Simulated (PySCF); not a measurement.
## What a change does: NMR shielding calculation on C2H7ClSi2

System: C2H7ClSi2.
Method of the first run: GIAO PBE0/6-31G NMR shielding, non-relativistic, gas phase (PySCF 2.14.0).

The geometry comes from this level: PBE0-D3(BJ)/def2-SVP. Text and figures count atoms from 1; the logs count them from 0 in places.

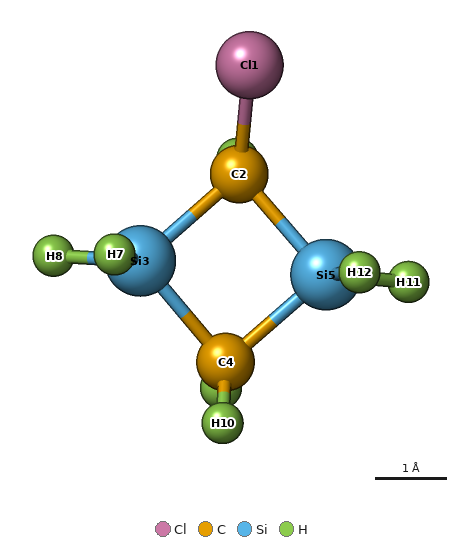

Fig. 1: The input geometry (ball-and-stick view, seen on its broad side; atoms are numbered from 1 in the order of the input). Bond lengths as drawn: C–Cl 1.78 Å, C–H 1.10 Å, C–Si 1.90 to 1.91 Å and H–Si 1.49 Å.

**The input, the first run**
```
{"job": {"kind": "nmr", "xc": "PBE0", "basis": "6-31G", "pop": true}, "charge": 0, "multiplicity": 1}
Cl     1.599403    -2.405579     0.302366
C      0.866429    -0.922632    -0.349840
Si     0.916098     0.711875     0.643267
C     -0.818814     1.128150    -0.020671
Si    -1.034566    -0.721189    -0.414453
H      1.285517    -0.745622    -1.355612
H      0.893233     0.440748     2.109986
H      2.025735     1.658703     0.316138
H     -0.773587     1.741446    -0.935551
H     -1.532681     1.588732     0.676625
H     -1.703555    -1.083781    -1.701187
H     -1.677198    -1.453548     0.715239
```

The first line tells a small driver script what to run in PySCF; the rest is the geometry in Å.

Launched with:
```bash
OMP_NUM_THREADS=1 python <driver script> task.json out
```

Hardware: 1 CPU thread, shared host.

**Output (the first run)**
```
coarse grid: 11384 points
cycle   1  E = -1118.9731785447  dE =  4.028e-01  |g| = 3.455e-01  |ddm| = 3.194e+00
cycle   2  E = -1118.9655071670  dE =  7.671e-03  |g| = 3.850e-01  |ddm| = 9.016e-01
cycle   3  E = -1119.0083704854  dE = -4.286e-02  |g| = 4.210e-02  |ddm| = 4.730e-01
cycle   4  E = -1119.0088933197  dE = -5.228e-04  |g| = 1.302e-02  |ddm| = 8.371e-02
cycle   5  E = -1119.0089498016  dE = -5.648e-05  |g| = 8.560e-04  |ddm| = 2.089e-02
cycle   6  E = -1119.0089500772  dE = -2.757e-07  |g| = 4.138e-04  |ddm| = 2.865e-03
final grid: 95624 points
cycle   7  E = -1118.9490933239  dE = -2.945e-06  |g| = 5.952e-03  |ddm| = 1.475e-02
cycle   8  E = -1118.9490843212  dE =  9.003e-06  |g| = 8.223e-03  |ddm| = 1.615e-02
cycle   9  E = -1118.9491032801  dE = -1.896e-05  |g| = 5.082e-04  |ddm| = 9.680e-03
cycle  10  E = -1118.9491033583  dE = -7.817e-08  |g| = 7.999e-05  |ddm| = 8.070e-04
cycle  11  E = -1118.9491033596  dE = -1.367e-09  |g| = 4.332e-05  |ddm| = 1.330e-04
cycle  12  E = -1118.9491033602  dE = -5.389e-10  |g| = 5.985e-06  |ddm| = 5.535e-05
converged SCF energy = -1118.9491033602

GIAO shielding tensors (ppm)
atom      isotropic    diamagn.    paramagn.     s11        s22        s33       span
  0 Cl     900.305    1144.027    -243.722    787.990    813.503   1099.422    311.432
  1 C      173.208     258.337     -85.129    136.473    165.137    218.014     81.542
  2 Si     440.452     880.670    -440.218    389.037    438.066    494.254    105.216
  3 C      211.392     255.784     -44.392    200.219    215.562    218.396     18.177
  4 Si     440.454     880.670    -440.216    388.953    437.981    494.428    105.476
  5 H       29.790      31.271      -1.481     24.155     29.436     35.779     11.624
  6 H       27.962      29.341      -1.378     24.917     26.272     32.698      7.781
  7 H       27.805      29.419      -1.614     23.665     25.456     34.295     10.630
  8 H       32.257      30.528       1.729     27.787     28.180     40.804     13.017
  9 H       32.403      30.068       2.334     27.089     27.748     42.370     15.281
 10 H       27.804      29.411      -1.607     23.662     25.456     34.294     10.632
 11 H       27.961      29.344      -1.383     24.918     26.280     32.685      7.767
```

The input of the second run differs as follows (lines with − go, lines with + come):
```diff
-"basis": "6-31G"
+"basis": "STO-3G"
```

What does this change do to the results?

The total energy of the second run is 7803.1 kcal/mol higher, which measures the change of settings and not a stability. The HOMO goes from −7.44 to −5.34 eV. The LUMO goes from −0.02 to 4.80 eV. Of all shieldings, the largest change is that of Cl1, by +132.7 ppm. The SCF takes 11 iterations against 12. The basis functions go from 71 to 44.

**Output (the second run)**
```
coarse grid: 11384 points
cycle   1  E = -1106.5240299404  dE = -2.994e-01  |g| = 3.218e-01  |ddm| = 4.154e+00
cycle   2  E = -1106.5358760787  dE = -1.185e-02  |g| = 2.988e-01  |ddm| = 1.005e+00
cycle   3  E = -1106.5649078224  dE = -2.903e-02  |g| = 3.461e-02  |ddm| = 4.674e-01
cycle   4  E = -1106.5653628034  dE = -4.550e-04  |g| = 5.882e-03  |ddm| = 6.955e-02
cycle   5  E = -1106.5653764226  dE = -1.362e-05  |g| = 7.845e-04  |ddm| = 1.118e-02
cycle   6  E = -1106.5653767070  dE = -2.844e-07  |g| = 9.722e-05  |ddm| = 1.754e-03
final grid: 95624 points
cycle   7  E = -1106.5141134449  dE = -1.585e-06  |g| = 4.265e-03  |ddm| = 1.239e-02
cycle   8  E = -1106.5141111230  dE =  2.322e-06  |g| = 5.060e-03  |ddm| = 1.307e-02
cycle   9  E = -1106.5141193737  dE = -8.251e-06  |g| = 2.447e-04  |ddm| = 7.181e-03
cycle  10  E = -1106.5141193942  dE = -2.053e-08  |g| = 4.509e-05  |ddm| = 4.104e-04
cycle  11  E = -1106.5141193948  dE = -6.262e-10  |g| = 1.351e-05  |ddm| = 8.666e-05
converged SCF energy = -1106.5141193948

GIAO shielding tensors (ppm)
atom      isotropic    diamagn.    paramagn.     s11        s22        s33       span
  0 Cl    1032.978    1127.038     -94.060    987.024    998.468   1113.443    126.419
  1 C      205.338     252.948     -47.610    166.532    194.875    254.608     88.076
  2 Si     539.534     870.074    -330.539    482.023    527.811    608.768    126.745
  3 C      241.722     251.041      -9.319    231.722    244.271    249.172     17.450
  4 Si     539.677     870.072    -330.394    482.268    527.763    609.001    126.733
  5 H       30.805      31.920      -1.115     24.387     30.117     37.911     13.524
  6 H       29.981      31.701      -1.720     26.317     27.712     35.913      9.597
  7 H       30.039      30.895      -0.855     25.744     27.172     37.202     11.457
  8 H       32.523      31.629       0.894     27.207     28.868     41.495     14.288
  9 H       32.809      30.730       2.079     27.161     28.230     43.037     15.876
 10 H       30.039      30.883      -0.845     25.739     27.174     37.203     11.464
 11 H       29.984      31.708      -1.724     26.311     27.731     35.909      9.598
```

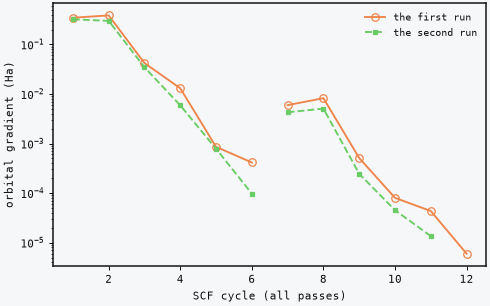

Fig. 2: Convergence of the two runs: orbital gradient against the SCF cycle. A break in a curve parts two SCF passes (coarse and final grid). The first run takes 12 cycles in all, and the second run takes 11.

**The two runs side by side**

```csv
quantity,the first run,the second run
outcome,converged,converged
total energy (hartree),−1118.949103,−1106.514119
HOMO (eV),−7.44,−5.34
LUMO (eV),−0.02,4.80
dipole moment (D),2.75,2.77
shielding of Cl1 (ppm),900.3,1033.0
shielding of C2 (ppm),173.2,205.3
shielding of Si3 (ppm),440.5,539.5
shielding of C4 (ppm),211.4,241.7
shielding of Si5 (ppm),440.5,539.7
shielding of H8 (ppm),27.8,30.0
shielding of H11 (ppm),27.8,30.0
SCF iterations,12,11
basis functions,71,44
wall time (shared host),11 s,5.3 s
```

Hardware used for the timed runs behind this: one thread of Intel Xeon Platinum 8259CL. The machines were shared with other jobs.
